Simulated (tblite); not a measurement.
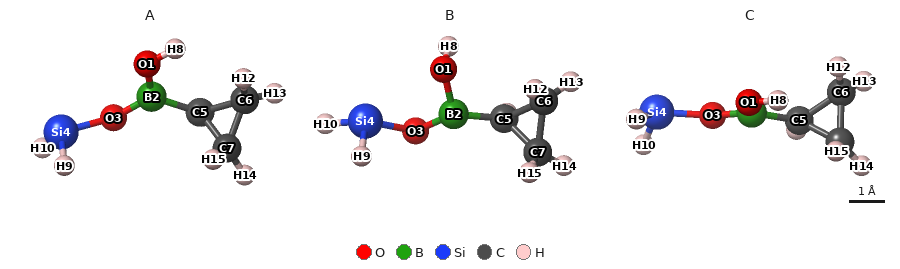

3 geometries from one relaxation of C3H8BO2Si (multiplicity 2), in shuffled order. The picture is a ball-and-stick view, seen face on.

The calculation used GFN2-xTB geometry optimisation, gas phase in tblite. 

**Order the frames from highest to lowest energy.**

B, A, C. They are steps 0, 90, 140, at +1.867 eV, +0.110 eV relative to the last. The largest move after the best rigid fit is that of an H atom, 2.64 Å. By element the largest moves are H 2.64 Å, O 1.24 Å, Si 0.66 Å, C 0.60 Å, B 0.13 Å. Near-neighbour distances that change, for instance: B–O 1.469 → 1.335 Å, B–O 1.485 → 1.363 Å, O–Si 1.696 → 1.619 Å, C–H 1.125 → 1.084 Å. Among the angles between lasting bonds that change: B–O–Si 108.0° → 146.9°, B–O–H 103.4° → 115.2°, O–Si–H 112.4° → 102.5°. Among other motions, torsion angles change about O–Si by about 50°. Over 140 geometry steps the energy falls by 1.867 eV.

Time and hardware: the GFN2-xTB geometry optimisation behind this (15 atoms in its input) took 0.7 s (wall time) on one thread of Arm Neoverse V2, with a peak memory of 0.18 GiB. The host was shared, so the time is rough.
